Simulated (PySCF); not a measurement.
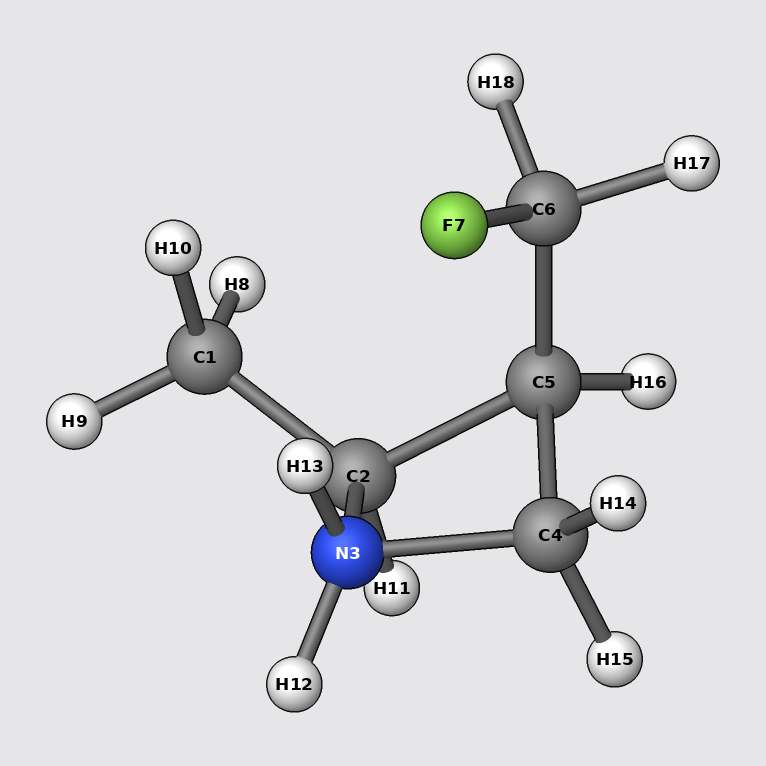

The questions are on isotropic NMR shieldings of the C atoms. Charge +1, singlet. Geometry: a frame of a GFN2-xTB molecular-dynamics simulation, not a minimum. Properties computed with GIAO PBE0/pcSseg-1 NMR shielding, non-relativistic, gas phase (PySCF 2.14.0).

List the isotropic NMR shieldings of the C atoms.

```tsv
atom	σ (ppm)
C1	170.6
C2	115.4
C4	126.8
C5	139.5
C6	104.0
```

Cost: the PBE0/pcSseg-1 NMR shielding run behind this (18 atoms in its input) took 59 s of wall time on one thread (processor not recorded).
